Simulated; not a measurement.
**Pt chain started as a dimerised line: period, moment and channels by functional**

Aim: how far do the period, the moment and the conductance of the Pt chain started as a dimerised line depend on the functional, the datasets and spin-orbit coupling, and at what cost?

Calculated with an electronic-structure code; DFT PBE, plane waves, PAW; relaxation of a chain's period, in the first sound run; inputs show where later runs differ.

**1. Starting point**

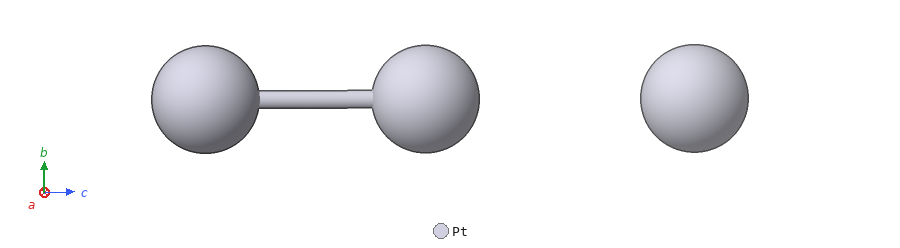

The cell as given, from the side, with the c axis across the page (platinum light grey). Bonds to atoms that aren't drawn are left out. Some periodic images of atoms are drawn too.

The cell holds 2 atoms: 2 Pt. Cell: a = 7.500 Å, b = 7.500 Å, c = 5.168 Å, α = 90.0°, β = 90.0°, γ = 90.0°. Vacuum lies along a and b. The structure's axis is c.

**2. The relaxed wire, level PBE, cutoff 420 eV**

Band widths follow the bond lengths, so the chain is relaxed first. The atoms and the third cell vector are free; the box across stays fixed as vacuum. Moments are seeded so that a magnetic state can form if it lies lower. A Fermi-Dirac smearing is set since the result may be a metal. The pressure printed is a third of the stress's trace over the whole box, vacuum included; only the stress along the axis is relaxed.

Input file input.yaml:

```yaml
crystal:
  lattice:
    - [7.5, 0.0, 0.0]
    - [0.0, 7.5, 0.0]
    - [0.0, 0.0, 5.168]
  atoms:
    - { symbol: Pt, position: [0.5, 0.5, 0.0], spin: 0.6 }
    - { symbol: Pt, position: [0.5, 0.5, 0.45], spin: 0.6 }
magnetization:
  spin_polarized: true
kpoints:
  mp_grid: { grid: [1, 1, 16] }
scf:
  occupations: { method: fermi_dirac, width: 0.05 }
hamiltonian:
  xc: pbe
relax:
  cell: { fix: [a, b, alpha, beta, gamma] }
  max_steps: 60
```

Launch:

```console
$ dft run input.yaml --threads 4 --pin off --max-ram 8192MiB --backend cpu --events-out ev --progress --plain --runs-dir out
```

Numbers of over 12 decimals in the logs are rounded to 6 here.

The log of the run:

```text
Engine: dft, aarch64-unknown-linux-gnu
Pseudopotentials: kind: paw
Pseudopotential: Pt, paw, valence charge 18, recommended cutoff 420 eV (normal), Pt.paw
Functional definition: PBE
  parameter kappa = 0.804
  parameter beta = 0.066725
  exchange = pbe_x(kappa = kappa, mu = beta*pi^2/3)
  correlation = pbe_c(beta = beta)
Crystal: 2 atoms, lattice volume = 290.700 Å³
Basis set: ecut = 420 eV, 5729 PW (Γ), exchange–correlation on 108×108×72 points (8 copies of the dense FFT grid, shifted against one another)
Bands: 23, of which v1, the nominal top of the filled ones, is band 18 counted from 1 (17 counted from 0)
Symmetry: 16 space group operations
Space group: P4/mmm (ITA 123), of the structure as read, at distance tolerance 6.6e-5 Å
Magnetic group: BNS 123.339 (UNI 999), of the structure as read, at distance tolerance 6.6e-5 Å
k-points: 9 of 16
Non-local potential: Pt, projectors of the file, l = 0: 3, l = 1: 2, l = 2: 2, l = 3: 1
PAW form: soft (Blöchl's): semilocal exchange-correlation on the pseudo side does not see the compensation charge
PAW one-centre angular grid: Pt, 590 points (default); XC on 64 Gauss nodes
Initial density: superposition of atomic densities (neutral atoms: chi_scale 0, normalization atom)
Starting moments: Σ|m| = 1.2 μB on 2 of 2 sites
Initial wavefunctions: pseudopotential atomic-orbital guess
Functional: x = pbe(κ = 0.804, μ = 0.219515), c = pbe(β = 0.066725)
SCF iter   1: F=—  HF=-25039.620051 eV  |F-HF|=—  |Δ(HF+E_count)|=         —  Δρ=1.39e-2 (↑1.09e-2 ↓1.39e-2)  dr2=1.31e0  dr2_m=2.19e-2  M=1.219 μB ∫|m|=1.223 μB  β_m=0.30  ethr=3.10e-3  ⟨swp⟩=6.1  Hψ=1844  notcnv=0
Mixer restart at iter 1: flushing history
preconditioner: auto → LDOS  [metal: Δε(μ)=0.036 eV  Ē_g=4.987 eV  σ=0.050 eV  W_gap=0.17  n_scr=38 (ndim 8)  ℏωp=9.7 eV  f_vac=0.709  D(μ)=6.83/eV (n_scr^D=38)]
spin=Collinear: LDOS preconditioning applied to the charge; magnetization (m = ρ↑ − ρ↓) channel mixes plain (no charge-response kernel on spin).
SCF iter   2: F=—  HF=-25039.667914 eV  |F-HF|=—  |Δ(HF+E_count)|=   4.79e-2  Δρ=8.64e-3 (↑6.34e-3 ↓8.64e-3)  dr2=3.61e-1  dr2_m=1.42e-2  M=1.213 μB ∫|m|=1.217 μB  β_m=0.46  ethr=3.10e-3  ⟨swp⟩=2.7  Hψ=757  notcnv=0
SCF iter   3: F=—  HF=-25039.890665 eV  |F-HF|=—  |Δ(HF+E_count)|=   2.23e-1  Δρ=2.93e-3 (↑1.73e-3 ↓2.93e-3)  dr2=1.51e-2  dr2_m=4.83e-3  M=1.161 μB ∫|m|=1.170 μB  β_m=0.55  ethr=1.00e-3  ⟨swp⟩=2.2  Hψ=675  notcnv=0
SCF iter   4: F=—  HF=-25039.948111 eV  |F-HF|=—  |Δ(HF+E_count)|=         —  Δρ=2.92e-3 (↑2.92e-3 ↓2.69e-3)  dr2=1.86e-3  dr2_m=1.97e-2  M=0.853 μB ∫|m|=0.866 μB  β_m=0.55  ethr=4.19e-5  ⟨swp⟩=2.1  Hψ=837  notcnv=0
Mixer restart at iter 4: flushing history
SCF iter   5: F=—  HF=-25039.952731 eV  |F-HF|=—  |Δ(HF+E_count)|=   4.62e-3  Δρ=2.07e-3 (↑2.07e-3 ↓1.84e-3)  dr2=4.79e-4  dr2_m=9.88e-3  M=0.767 μB ∫|m|=0.780 μB  β_m=0.67  ethr=5.16e-6  ⟨swp⟩=2.0  Hψ=680  notcnv=0
SCF iter   6: F=—  HF=-25039.955767 eV  |F-HF|=—  |Δ(HF+E_count)|=   3.04e-3  Δρ=7.82e-4 (↑7.25e-4 ↓7.82e-4)  dr2=2.60e-3  dr2_m=1.26e-3  M=0.587 μB ∫|m|=0.596 μB  β_m=0.66  ethr=1.33e-6  ⟨swp⟩=2.5  Hψ=846  notcnv=0
SCF iter   7: F=—  HF=-25039.955248 eV  |F-HF|=—  |Δ(HF+E_count)|=   5.18e-4  Δρ=4.98e-4 (↑3.98e-4 ↓4.98e-4)  dr2=7.01e-5  dr2_m=5.01e-4  M=0.517 μB ∫|m|=0.525 μB  β_m=0.83  ethr=1.33e-6  ⟨swp⟩=2.9  Hψ=911  notcnv=0
SCF iter   8: F=—  HF=-25039.956059 eV  |F-HF|=—  |Δ(HF+E_count)|=   8.10e-4  Δρ=2.85e-4 (↑2.85e-4 ↓2.25e-4)  dr2=3.77e-5  dr2_m=1.56e-4  M=0.401 μB ∫|m|=0.406 μB  β_m=0.91  ethr=1.95e-7  ⟨swp⟩=2.6  Hψ=869  notcnv=0
SCF iter   9: F=—  HF=-25039.956313 eV  |F-HF|=—  |Δ(HF+E_count)|=   2.55e-4  Δρ=1.48e-4 (↑1.48e-4 ↓1.26e-4)  dr2=1.13e-5  dr2_m=4.54e-5  M=0.315 μB ∫|m|=0.319 μB  β_m=0.96  ethr=1.05e-7  ⟨swp⟩=2.5  Hψ=833  notcnv=0
SCF iter  10: F=—  HF=-25039.956337 eV  |F-HF|=—  |Δ(HF+E_count)|=   2.38e-5  Δρ=8.36e-5 (↑8.36e-5 ↓7.56e-5)  dr2=3.72e-6  dr2_m=1.59e-5  M=0.231 μB ∫|m|=0.233 μB  β_m=0.98  ethr=3.14e-8  ⟨swp⟩=3.0  Hψ=908  notcnv=0
SCF iter  11: F=—  HF=-25039.956402 eV  |F-HF|=—  |Δ(HF+E_count)|=   6.51e-5  Δρ=5.68e-5 (↑4.33e-5 ↓5.68e-5)  dr2=2.19e-6  dr2_m=6.44e-6  M=0.158 μB ∫|m|=0.159 μB  β_m=0.99  ethr=1.03e-8  ⟨swp⟩=3.0  Hψ=942  notcnv=0
SCF iter  12: F=—  HF=-25039.956418 eV  |F-HF|=—  |Δ(HF+E_count)|=   1.60e-5  Δρ=4.20e-5 (↑3.26e-5 ↓4.20e-5)  dr2=8.65e-7  dr2_m=3.62e-6  M=0.126 μB ∫|m|=0.127 μB  β_m=0.99  ethr=6.08e-9  ⟨swp⟩=2.9  Hψ=771  notcnv=0
SCF iter  13: F=—  HF=-25039.956435 eV  |F-HF|=—  |Δ(HF+E_count)|=   1.67e-5  Δρ=2.52e-5 (↑1.63e-5 ↓2.52e-5)  dr2=6.24e-7  dr2_m=1.10e-6  M=0.076 μB ∫|m|=0.077 μB  β_m=1.00  ethr=2.40e-9  ⟨swp⟩=3.0  Hψ=943  notcnv=0
SCF iter  14: F=—  HF=-25039.956443 eV  |F-HF|=—  |Δ(HF+E_count)|=   7.96e-6  Δρ=8.27e-6 (↑4.82e-6 ↓8.27e-6)  dr2=1.62e-7  dr2_m=9.86e-8  M=0.024 μB ∫|m|=0.025 μB  β_m=1.00  ethr=1.73e-9  ⟨swp⟩=3.2  Hψ=999  notcnv=0
SCF iter  15: F=—  HF=-25039.956444 eV  |F-HF|=—  |Δ(HF+E_count)|=   8.72e-7  Δρ=2.05e-6 (↑1.09e-6 ↓2.05e-6)  dr2=1.43e-8  dr2_m=4.48e-9  M=0.007 μB ∫|m|=0.007 μB  β_m=1.00  ethr=4.51e-10  ⟨swp⟩=3.0  Hψ=942  notcnv=0
SCF iter  16: F=—  HF=-25039.956444 eV  |F-HF|=—  |Δ(HF+E_count)|=   6.55e-8  Δρ=9.95e-7 (↑8.72e-7 ↓9.95e-7)  dr2=1.78e-8  dr2_m=6.22e-10  M=0.002 μB ∫|m|=0.002 μB  β_m=0.80  ethr=3.98e-11  ⟨swp⟩=3.0  Hψ=933  notcnv=0
SCF iter  17: F=—  HF=-25039.956444 eV  |F-HF|=—  |Δ(HF+E_count)|=   4.36e-9  Δρ=1.64e-7 (↑1.20e-7 ↓1.64e-7)  dr2=7.91e-11  dr2_m=4.13e-11  M=0.001 μB ∫|m|=0.001 μB  β_m=0.90  ethr=3.98e-11  ⟨swp⟩=2.0  Hψ=748  notcnv=0
SCF iter  18: F=-25039.956444 eV  HF=-25039.956444 eV  |F-HF|=3.64e-11  |Δ(HF+E_count)|=  6.40e-10  Δρ=5.49e-8 (↑2.86e-8 ↓5.49e-8)  dr2=2.62e-11  dr2_m=1.90e-12  M=0.000 μB ∫|m|=0.000 μB  ethr=1.00e-12  ⟨swp⟩=1.0  Hψ=1365  notcnv=0
WARN: the starting moments were not kept: the SCF closed with an absolute magnetisation of 1.7e-4 μB, where they sum to 1.2 μB in size (2 sites). That is at most 0.1 of that sum. Measured as dr2_m measures the in/out step, that magnetisation stands 5.3e-9 eV from none, at or under the dr2_threshold of 1.0e-7 eV: it is no larger than a step whose dr2_m would equal this threshold. The system may hold no moment; this SC [...]
SCF 1 converged in 18 iterations: F = -25039.956444 eV  dr2 = 2.62e-11
  greatest PAW one-centre occupation: 1.000 electrons in one spin orbital (limit 2), on the Pt atom at site 1 (counted from 0), in its partial waves of l = 0
[...]
SCF iter   7: F=-25040.800043 eV  HF=-25040.800043 eV  |F-HF|=3.27e-10  |Δ(HF+E_count)|=   9.39e-9  Δρ=8.84e-7 (↑8.35e-7 ↓8.84e-7)  dr2=3.81e-9  dr2_m=4.91e-10  M=0.000 μB ∫|m|=0.000 μB  β_m=0.91  ethr=3.71e-11  ⟨swp⟩=1.7  Hψ=1349  notcnv=0
SCF iter   8: F=-25040.800043 eV  HF=-25040.800043 eV  |F-HF|=1.82e-11  |Δ(HF+E_count)|=   1.81e-9  Δρ=2.25e-7 (↑2.25e-7 ↓1.54e-7)  dr2=1.81e-10  dr2_m=2.54e-11  M=0.000 μB ∫|m|=0.000 μB  ethr=1.06e-11  ⟨swp⟩=1.0  Hψ=1111  notcnv=0
the starting moments were not kept: the SCF closed with an absolute magnetisation of 1.0e-5 μB, where they sum to 1.2 μB in size (2 sites). That is at most 0.1 of that sum. Measured as dr2_m measures the in/out step, that magnetisation stands 1.8e-11 eV from none, at or under the dr2_threshold of 2.0e-7 eV: it is no larger than a step whose dr2_m would equal this threshold.
SCF 3 converged in 8 iterations: F = -25040.800043 eV  dr2 = 1.81e-10
relax step   3: F+E_penalty+E_count = -25040.80004344 eV  Δ(F+E_penalty+E_count) = -1.355e-1 eV  max|allowed force component| = 1.632e0 eV/Å  Δτ_max = 0.0355 Å  P = +0.308 GPa  Ω = 262.589 Å³  energy of the carried Pulay correction = +1.730e-3 eV  fix = [a, b, alpha, beta, gamma]  reactions: a -0.099, b -0.099 GPa  (8 SCF iters, dr2 threshold 2.00e-7 eV, accepted)
[...]
relax step   4: F+E_penalty+E_count = -25040.84437768 eV  Δ(F+E_penalty+E_count) = -4.433e-2 eV  max|allowed force component| = 7.104e-2 eV/Å  Δτ_max = 0.0283 Å  P = -0.095 GPa  Ω = 264.645 Å³  energy of the carried Pulay correction = +1.597e-3 eV  fix = [a, b, alpha, beta, gamma]  reactions: a -0.100, b -0.100 GPa  (8 SCF iters, dr2 threshold 2.00e-7 eV, accepted)
[...]
relax step   5: F+E_penalty+E_count = -25040.84452666 eV  Δ(F+E_penalty+E_count) = -1.490e-4 eV  max|allowed force component| = 9.702e-5 eV/Å  Δτ_max = 0.0013 Å  P = -0.067 GPa  Ω = 264.453 Å³  energy of the carried Pulay correction = +1.610e-3 eV  fix = [a, b, alpha, beta, gamma]  reactions: a -0.100, b -0.100 GPa  (6 SCF iters, dr2 threshold 2.00e-7 eV, accepted)
Basis set: ecut = 420 eV, 5191 PW (Γ), exchange–correlation on 108×108×64 points (8 copies of the dense FFT grid, shifted against one another)
Initial wavefunctions: pseudopotential atomic-orbital guess (no wavefunctions were taken with the density)
iter 1 solved again at ethr=1.92e-7 eV; its pass at ethr=3.10e-3 eV (dr2=6.92e-5 eV) is discarded
SCF iter   1: F=—  HF=-25040.841538 eV  |F-HF|=—  |Δ(HF+E_count)|=         —  Δρ=9.85e-5 (↑9.85e-5 ↓9.84e-5)  dr2=1.78e-5  dr2_m=6.93e-11  M=0.000 μB ∫|m|=0.000 μB  β_m=0.65  ethr=1.92e-7  ⟨swp⟩=3.0  Hψ=3012  notcnv=0
preconditioner: auto → LDOS  [metal: Δε(μ)=0.084 eV  Ē_g=5.691 eV  σ=0.050 eV  W_gap=0.37  n_scr=10 (ndim 8)  ℏωp=10.2 eV  f_vac=0.711  D(μ)=3.10/eV (n_scr^D=10)]
spin=Collinear: LDOS preconditioning applied to the charge; magnetization (m = ρ↑ − ρ↓) channel mixes plain (no charge-response kernel on spin).
SCF iter   2: F=—  HF=-25040.841338 eV  |F-HF|=—  |Δ(HF+E_count)|=   2.00e-4  Δρ=3.15e-5 (↑3.15e-5 ↓3.15e-5)  dr2=1.71e-6  dr2_m=1.98e-11  M=0.000 μB ∫|m|=0.000 μB  β_m=0.58  ethr=4.94e-8  ⟨swp⟩=2.7  Hψ=770  notcnv=0
SCF iter   3: F=—  HF=-25040.841339 eV  |F-HF|=—  |Δ(HF+E_count)|=   1.25e-6  Δρ=6.78e-6 (↑6.78e-6 ↓6.78e-6)  dr2=1.12e-7  dr2_m=3.84e-12  M=0.000 μB ∫|m|=0.000 μB  β_m=0.76  ethr=4.76e-9  ⟨swp⟩=2.7  Hψ=718  notcnv=0
SCF iter   4: F=—  HF=-25040.841339 eV  |F-HF|=—  |Δ(HF+E_count)|=   3.12e-7  Δρ=6.95e-7 (↑6.95e-7 ↓6.86e-7)  dr2=3.79e-9  dr2_m=3.03e-13  M=0.000 μB ∫|m|=0.000 μB  β_m=0.68  ethr=3.12e-10  ⟨swp⟩=2.0  Hψ=596  notcnv=0
SCF iter   5: F=—  HF=-25040.841339 eV  |F-HF|=—  |Δ(HF+E_count)|=   2.64e-9  Δρ=2.66e-7 (↑2.66e-7 ↓2.62e-7)  dr2=3.17e-10  dr2_m=1.23e-13  M=0.000 μB ∫|m|=0.000 μB  β_m=0.84  ethr=1.05e-11  ⟨swp⟩=2.8  Hψ=726  notcnv=0
SCF iter   6: F=—  HF=-25040.841339 eV  |F-HF|=—  |Δ(HF+E_count)|=   4.77e-8  Δρ=8.09e-8 (↑8.09e-8 ↓7.85e-8)  dr2=1.18e-10  dr2_m=1.30e-14  M=0.000 μB ∫|m|=0.000 μB  β_m=0.64  ethr=1.00e-12  ⟨swp⟩=2.0  Hψ=580  notcnv=0
SCF iter   7: F=-25040.841339 eV  HF=-25040.841339 eV  |F-HF|=1.82e-11  |Δ(HF+E_count)|=  4.37e-11  Δρ=2.24e-8 (↑2.24e-8 ↓2.20e-8)  dr2=3.18e-12  dr2_m=3.98e-15  M=0.000 μB ∫|m|=0.000 μB  ethr=1.00e-12  ⟨swp⟩=4.0  Hψ=1810  notcnv=0
the starting moments were not kept: the SCF closed with an absolute magnetisation of 1.4e-7 μB, where they sum to 1.2 μB in size (2 sites). That is at most 0.1 of that sum. Measured as dr2_m measures the in/out step, that magnetisation stands 3.5e-15 eV from none, at or under the dr2_threshold of 2.0e-11 eV: it is no larger than a step whose dr2_m would equal this threshold.
SCF 6 converged in 7 iterations: F = -25040.841339 eV  dr2 = 3.18e-12
relax step   6: F+E_penalty+E_count = -25040.84133915 eV  Δ(F+E_penalty+E_count) = +3.188e-3 eV  max|allowed force component| = 9.960e-5 eV/Å  Δτ_max = 0.0000 Å  P = -0.067 GPa  Ω = 264.453 Å³  fix = [a, b, alpha, beta, gamma]  reactions: a -0.102, b -0.102 GPa  stress off target by 3.42e-3 GPa on what of the cell is left free  SCF on the basis re-selected at this cell (its energy is not comparable with the rows above)  (7 SCF iters)
basis re-selected at this cell: Δ(F+E_penalty+E_count) = +3.188e-3 eV, ΔP = -0.000 GPa vs the last step (what re-selecting the basis moved, of the pressure what is left beyond the Pulay correction that the steps carried, after the strain that the cell walked since its last selection, with what the two solves' SCF thresholds leave and, on support functions, any second-order correction that the steps lacked; it is no measure of the basis error at this ecutwfc). The dense FFT grid was sized anew with the basis: this SCF ran on 54×54×32 points, the steps before it on 54×54×36, so part of this shift can come from that change (see relax.cell in the input reference). [rest of the remark cut]
SCF converged after 7 iterations
Magnetization: 0.0000 μB (18.0000 up, 18.0000 down)
Absolute magnetization: 0.0000 μB (∫|ρ↑−ρ↓|, with the PAW one-centre terms)
Spin contamination: 0.0000 ħ² per cell (⟨S²⟩ above its minimum at these occupations)
Per-site moments (μB) at R_I (Å): [(4.713531668915863e-8, 0.969660), (4.713531670595032e-8, 0.969660)]
Free energy (F): -25040.841339 eV
Harris-Foulkes:  -25040.841339 eV  (|F-HF|=1.82e-11)
Internal energy: -25040.816767 eV  (E = F + TS)
E sigma→0 (E₀):  -25040.829053 eV
Entropy (-TS):   -0.024572 eV (-12.286 meV/atom)
Fermi energy:    -2.796595 eV
--- Per-component energies (eV) ---
  E_band       = -1151.819148
  E_kinetic    = 1273.156005
  E_local      = -10815.620312  (includes V_loc(G=0)·N_el)
  E_nonlocal   = 403.683809
  E_hartree    = 4583.561003
  E_xc         = -518.025109
  E_vxc        = -597.550478  (∫ρ·V_xc dr)
  E_paw        = -18910.618794  (= ΣΔE_a)
  E_vpaw       = -582.610694  (= ΣTr[D̂ρ^β])
  E_aug_tail   = 0.000398  (compensation charges beyond the density's cutoff)
  E_ewald      = -1056.953767
  E_smearing   = -0.024572  (= −TS)
  E_closure    = -0.000000  (closes the sum)
  Σ components = -25040.841339   (vs F -25040.841339, Δ=0.00e0)
--- Forces (eV/Å), atoms counted from 1 ---
  atom   1  Pt     0.00000000     0.00000000    -0.00009960
  atom   2  Pt     0.00000000     0.00000000     0.00009960
  max |Σ_I F_I| component: 0.00e0 eV/Å
--- Stress (GPa, compression-positive) ---
       -0.102380       0.000000       0.000000
        0.000000      -0.102380       0.000000
        0.000000       0.000000       0.003419
  P = ⅓ Tr σ = -0.0671 GPa (-0.671 kbar)
--- Relaxed structure (5 steps of the walk, 5 accepted, 1 SCFs on fresh bases) ---
  F+E_penalty+E_count = -25040.84133915 eV   max|allowed force component| = 9.960e-5 eV/Å   (the final SCF, on the basis selected at the relaxed cell)
  cell:  # Å, volume = 264.4530 Å³
    - [7.5, 0.0, 0.0]
    - [0.0, 7.5, 0.0]
    - [0.0, 0.0, 4.701387]
  atoms:
    - { symbol: Pt, position: [0.5, 0.5, -0.025000] }
    - { symbol: Pt, position: [0.5, 0.5, 0.475000] }
```

Run time: 13 s. Hardware: 4 threads of Arm Neoverse V2, shared host; peak memory 0.59 GiB.

Relaxation path:

| step | energy less that of the first step (eV) | largest force component (eV/Å) | pressure (GPa) | volume (Å³) |
| --- | --- | --- | --- | --- |
| 1 | 0.0000 | 2.3626 | -1.22 | 290.70 |
| 2 | -0.7081 | 0.2487 | -1.44 | 276.86 |
| 3 | -0.8436 | 1.6321 | 0.31 | 262.59 |
| 4 | -0.8879 | 0.0710 | -0.10 | 264.65 |
| 5 | -0.8881 | 0.0001 | -0.07 | 264.45 |
| 6* | -0.8849 | 0.0001 | -0.07 | 264.45 |

Relaxation steps marked * repeat the geometry before them on a plane-wave basis chosen anew for their cell, so energy and pressure can jump there.

The run keeps the 16 symmetry operations that it works with, so distortions that break them were not tested.

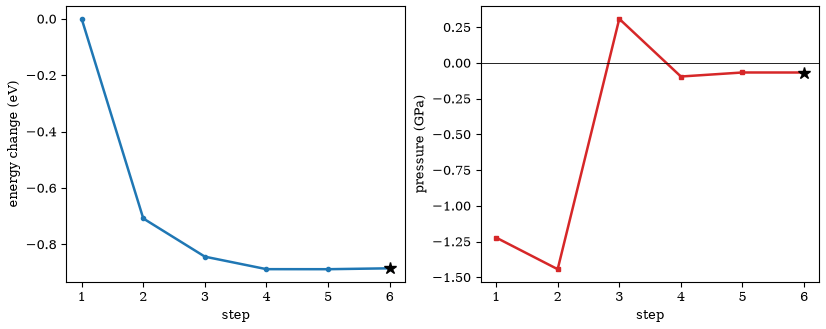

Energy and pressure along the relaxation. Stars mark steps on a basis chosen anew.

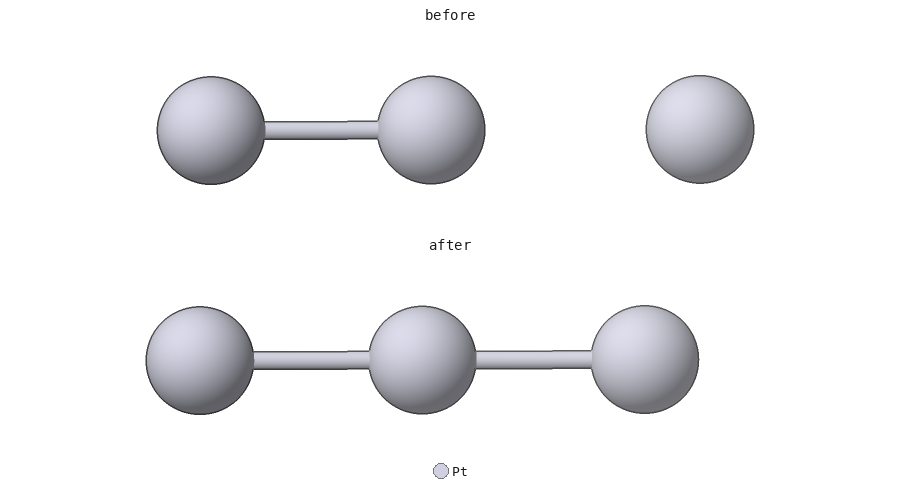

Before and after, at one scale. Bonds to atoms that aren't drawn are left out.

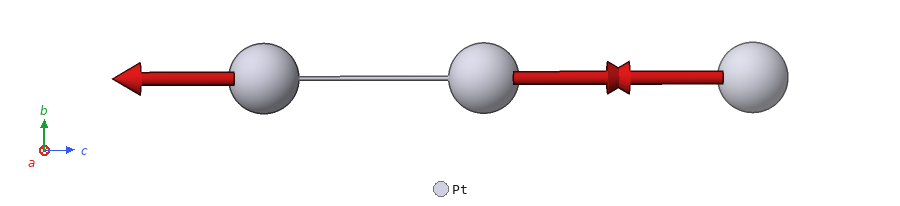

Displacements in the relaxation, exaggerated, measured against the changing cell; the longest in the cell stands for 0.12 Å. Bonds to atoms that aren't drawn are left out. Some periodic images of atoms are drawn too.

| cell as run | before | after | change |
| --- | --- | --- | --- |
| c (Å) | 5.168 | 4.701 | -9.0 % |

The atoms that moved most (Å, along periodic axes as changes of fractional coordinates times the final cell, across vacuum about the mean position):

| atom | dx | dy | dz | length |
| --- | --- | --- | --- | --- |
| Pt1 | 0.000 | 0.000 | -0.118 | 0.118 |
| Pt2 | 0.000 | 0.000 | 0.118 | 0.118 |

The relaxed structure:

```cif
data_structure
_symmetry_space_group_name_H-M 'P 1'
_symmetry_Int_Tables_number 1
_cell_length_a 7.5000
_cell_length_b 7.5000
_cell_length_c 4.7014
_cell_angle_alpha 90.000
_cell_angle_beta 90.000
_cell_angle_gamma 90.000
_cell_volume 264.45
loop_
_atom_site_label
_atom_site_type_symbol
_atom_site_fract_x
_atom_site_fract_y
_atom_site_fract_z
_atom_site_occupancy
Pt1 Pt 0.50000 0.50000 0.97500 1
Pt2 Pt 0.50000 0.50000 0.47500 1
```

Numbers from this step:

* energy at zero smearing: -25040.8291 eV
* cell length along the wire: 4.701 Å

The cell's length comes to 4.701 Å with no moment. The two atoms stand evenly on a line, so the true period is half of it.

(Part 1 of 4 ends here.)

[Logs are printed without paths, hosts, clocks, repeated set-up lines and the standing remarks that a program may print on its own settings, such as how far it seeks lower states.]

[Hosts, paths, dates, database ids (printed as entryN), source tags and the programs' standing remarks are cut or masked in the printed files.]
